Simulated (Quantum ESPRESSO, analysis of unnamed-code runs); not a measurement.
# Vibrations at H_C in SiC (F-43m) from displaced atoms (Quantum ESPRESSO), part 2 of 2

Aim: the highest vibrational modes at H_C in SiC (F-43m), charge 0, from forces under small displacements. Model: a cell of 32 host atoms with 1 C taken out and 1 H put in.

Quantum ESPRESSO 7.5; Quantum ESPRESSO plane-wave DFT, PBE, GBRV 1.5 PBE potentials; relaxation and finite-displacement force constants of a defect supercell.

So far: Starting point; Relaxation.

### 2. Relaxation (continued)

Level of this step: Quantum ESPRESSO plane-wave DFT, PBE, GBRV 1.5 PBE potentials; relaxation of all atoms of a defect supercell at fixed charge in a uniform background (Quantum ESPRESSO).

The steps of the relaxation (22 of 26):

```
step  energy less that of the first step (eV)
   0                                   0.0000
   1                                  -1.1398
   2                                  -1.8182
   4                                  -2.5332
   5                                  -2.6833
   6                                  -2.7515
   7                                  -2.7736
   8                                  -2.7960
  10                                  -2.8705
  11                                  -2.9126
  12                                  -2.9281
  13                                  -2.9479
  14                                  -2.9616
  15                                  -2.9654
  17                                  -2.9677
  18                                  -2.9680
  19                                  -2.9683
  20                                  -2.9685
  21                                  -2.9686
  23                                  -2.9688
  24                                  -2.9688
  25                                  -2.9689
```

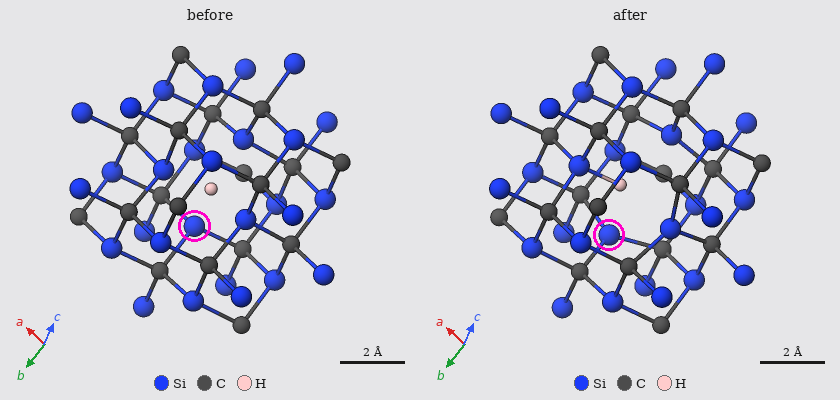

Before and after: the atoms that start within 5 Å of the centre. Si10, which moves most, is ringed if it is among them.

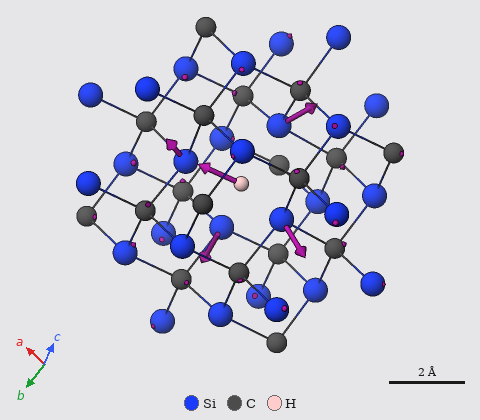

Displacements in the relaxation near the centre, exaggerated; the longest in the cell stands for 0.42 Å.

The atoms that moved most (Å):

```
atom      dx      dy      dz  length
Si10  -0.217   0.264   0.238   0.416
 Si6   0.205  -0.161   0.289   0.389
 H26   0.161   0.257  -0.225   0.378
 Si9  -0.265  -0.236  -0.077   0.363
Si15   0.137   0.056  -0.176   0.230
 Si2   0.041   0.001   0.031   0.051
 C24   0.001  -0.019   0.046   0.050
 Si3   0.026  -0.038   0.000   0.045
```

Final coordinates:

```xyz
32
Lattice="-4.3782 4.3782 -4.3782 4.3782 4.3782 4.3782 4.3782 -4.3782 -4.3782" Properties=species:S:1:pos:R:3 pbc="T T T"
Si    0.0057   -0.0053   -0.0224
Si    4.4057   -2.1946   -2.1728
Si    4.4047   -0.0174   -0.0073
Si    4.3845    2.2005    2.1915
Si    2.1591   -2.1837   -4.3800
Si    2.4464   -0.2622   -1.9349
Si    2.1590    2.1787   -0.0179
Si    2.1817    4.3746    2.1905
Si   -0.2535   -0.2502   -4.6441
Si   -0.2570    2.4492   -1.9430
Si   -0.0063    4.3943   -0.0074
Si    4.3701    2.1838   -2.2087
Si   -2.2035    2.1781   -4.3792
Si   -2.2149    4.3956   -2.1690
Si    2.2344    2.2506   -4.4522
Si    2.1632    4.3553   -2.2090
C     1.0699   -1.1031   -1.0914
C     1.0835    1.0878    1.0860
C     5.4702   -1.0977   -1.0984
C     5.4614    1.0961    1.0936
C    -1.1042    1.0715   -1.0912
C     3.2860   -1.1057   -3.3150
C     3.2844    1.1169   -1.0903
C     3.2729    3.2741    1.1111
C     1.1071   -1.1068   -5.4868
H     1.3075    1.3268   -3.5364
C     1.1075    3.2886   -1.0893
C     1.0930    5.4658    1.0936
C    -1.1094    1.1159   -5.4915
C    -1.1091    3.2948   -3.3144
C    -1.1051    5.4733   -1.0965
C     3.2709    3.2764   -3.2914
```

From the first step to the last the energy fell by 2.969 eV, and the largest move was 0.42 Å (Si10).

### 3. Displaced atoms

Forces at +u and −u give one row of force constants by a central difference; the threshold is tighter, since small differences of forces are read.

5 atoms, the light atom and those nearest to it (Si6, Si9, Si10, Si15 and H26) are moved by ±0.015 Å along x, y and z, one at a time: 30 runs. The first:

The input, pw.in:

```
&CONTROL
  calculation = 'scf'
  prefix = 'pwscf'
  outdir = './tmp'
  pseudo_dir = './pseudo'
  tprnfor = .true.
  disk_io = 'low'
/
&SYSTEM
  ibrav = 0
  nat = 32
  ntyp = 3
  ecutwfc = 45
  ecutrho = 360
  nbnd = 71
  occupations = 'smearing'
  smearing = 'fd'
  degauss = 0.00073499
  nspin = 2
  starting_magnetization(1) = 0.125
  starting_magnetization(2) = 0.125
  starting_magnetization(3) = 0.5
  tot_magnetization = 1
  nosym = .true.
/
&ELECTRONS
  conv_thr = 6d-10
  electron_maxstep = 100
  mixing_beta = 0.3
  startingpot = 'file'
  startingwfc = 'file'
/
ATOMIC_SPECIES
Si    28.0850 si_pbe_v1.uspp.F.UPF
C     12.0110 c_pbe_v1.2.uspp.F.UPF
H      1.0080 h_pbe_v1.4.uspp.F.UPF
CELL_PARAMETERS angstrom
  -4.3782014354    4.3782014354   -4.3782014354
   4.3782014354    4.3782014354    4.3782014354
   4.3782014354   -4.3782014354   -4.3782014354
ATOMIC_POSITIONS crystal
Si     0.0019485805    0.0000494541    0.0032103936
Si    -0.0024868481    0.2525108088    0.7512780020
[... 3 atom lines left out ...]
Si     0.1910287346    0.2511556645    0.5020709647
[... 2 atom lines left out ...]
Si     0.5017866730   -0.0575307079    0.5014139621
Si     0.5016066729    0.2503548566    0.1925449878
[... 4 atom lines left out ...]
Si     0.7654698798    0.5121998798    0.7636258152
[... 10 atom lines left out ...]
H      0.5553850591    0.3008470723    0.5531854602
[... 5 atom lines left out ...]
C      0.7500591686    0.7477206875    0.7494321662
K_POINTS gamma
```

Started as:

```console
$ OMP_NUM_THREADS=1 mpirun -n 4 pw.x -in pw.in > pw.out
```

What it wrote:

```text
[shortened: banners, details of potentials and solvers, and blank lines are left out]
[banner, memory and clock lines left out]
     gamma-point specific algorithms are used
     bravais-lattice index     =            0
     lattice parameter (alat)  =      14.3303  a.u.
     unit-cell volume          =    2265.3943 (a.u.)^3
     number of atoms/cell      =           32
     number of atomic types    =            3
     number of electrons       =       125.00 (up:  63.00, down:  62.00)
     number of Kohn-Sham states=           71
     kinetic-energy cutoff     =      45.0000  Ry
     charge density cutoff     =     360.0000  Ry
     scf convergence threshold =      6.0E-10
     mixing beta               =       0.3000
     number of iterations used =            8  plain     mixing
     Exchange-correlation=  SLA  PW   PBX  PBC
                           (   1   4   3   4   0   0   0)
     crystal axes: (cart. coord. in units of alat)
[...]
total energy              =    -327.13360311 Ry
     estimated scf accuracy    <       0.00253236 Ry
     total magnetization       =     1.00 Bohr mag/cell
[...]
iteration # 10     ecut=    45.00 Ry     beta= 0.30
[...]
k = 0.0000 0.0000 0.0000 (  5769 PWs)   bands (ev):
    -6.3212  -3.7894  -3.7174  -3.5635  -3.5164  -3.4829  -3.4248  -3.3353
[...]
k = 0.0000 0.0000 0.0000 (  5769 PWs)   bands (ev):
    -6.2775  -3.7754  -3.6968  -3.5222  -3.4924  -3.4442  -3.3993  -3.2959
[...]
the spin up/dw Fermi energies are    10.6942   10.4094 ev
!    total energy              =    -327.13398433 Ry
     estimated scf accuracy    <          1.6E-10 Ry
[...]
total magnetization       =     1.00 Bohr mag/cell
     absolute magnetization    =     1.25 Bohr mag/cell
     convergence has been achieved in  10 iterations
     Forces acting on atoms (cartesian axes, Ry/au):
     atom    1 type  1   force =     0.00077652   -0.00016976   -0.00046523
[...]
Total force =     0.017654     Total SCF correction =     0.000014
```

Force on H26 when it is itself moved (eV/Å):

```
move       Fx       Fy       Fz
  −x   0.0501   0.0331  -0.0291
  +x  -0.0747  -0.0278   0.0323
  −y   0.0177   0.0645  -0.0300
  +y  -0.0431  -0.0584   0.0332
  −z  -0.0434  -0.0289   0.0620
  +z   0.0180   0.0343  -0.0597
```

### 4. The modes

The force constants among the moved atoms are symmetrised, corrected on the diagonal by the sum over all atoms, weighted by the masses and diagonalised.

Frequencies (cm⁻¹): 208, 219, 275, 366, 451, 496, 526, 539, 543, 554, 557, 559, 744, 772, 1504.

The highest, neighbours within 1.3 cm⁻¹ together:

```
mode (cm⁻¹)  modes   mostly on  share
       1504      1         H26   0.98
        772      1         H26   0.94
        744      1         H26   0.94
        559      1  3 Si atoms   1.00
        557      1  3 Si atoms   0.99
        554      1         Si6   0.85
        543      1  3 Si atoms   0.99
        539      1  3 Si atoms   0.97
```

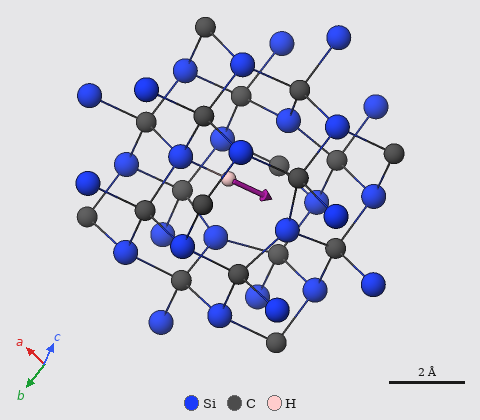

Displacements in the mode at 1504 cm⁻¹; arrows are exaggerated.

With one mass changed (modes that lie mostly on that atom and can be followed):

```
atom  new mass (u)  mode (cm⁻¹)  with the new mass (cm⁻¹)  old over new
 H26         2.014         1504                      1075         1.399
 H26         2.014          772                       582         1.327
```

### 5. What came out

```json
{
 "atoms displaced": "5",
 "highest modes": "1504, 772, 744, 559 cm⁻¹",
 "highest mode lies on": "H26, share 0.98"
}
```

The highest mode lies at 1504 cm⁻¹, with a share of 0.98 on H26. In the relaxed cell the nearest neighbours of H26 are Si15 at 1.60 Å, Si9 at 2.48 Å and Si10 at 2.50 Å. Whether the electrons beyond those of H⁺ bind to the hydrogen or fill the cell's lowest conduction state wasn't tested here. A mass of 2.01 u on H26 moves the 1504 cm⁻¹ mode to 1075 cm⁻¹, a ratio of 1.399 against 1.414 for the atom alone on a fixed wall. The host's spectrum isn't part of this session; modes inside it are discrete here only because the other atoms are held. Limits: harmonic modes at zero temperature, one cell at the zone centre, and PBE's own bond lengths, which move frequencies by a few per cent; hydrogen in a bridge or a short hydrogen bond is strongly anharmonic, and modes on the outer displaced atoms depend on the cut.

[Logs are printed without paths, hosts, clocks, repeated set-up lines and the standing remarks that a program may print on its own settings, such as how far it seeks lower states.]

[Hosts, paths, dates, database ids (printed as entryN), source tags and the programs' standing remarks are cut or masked in the printed files.]
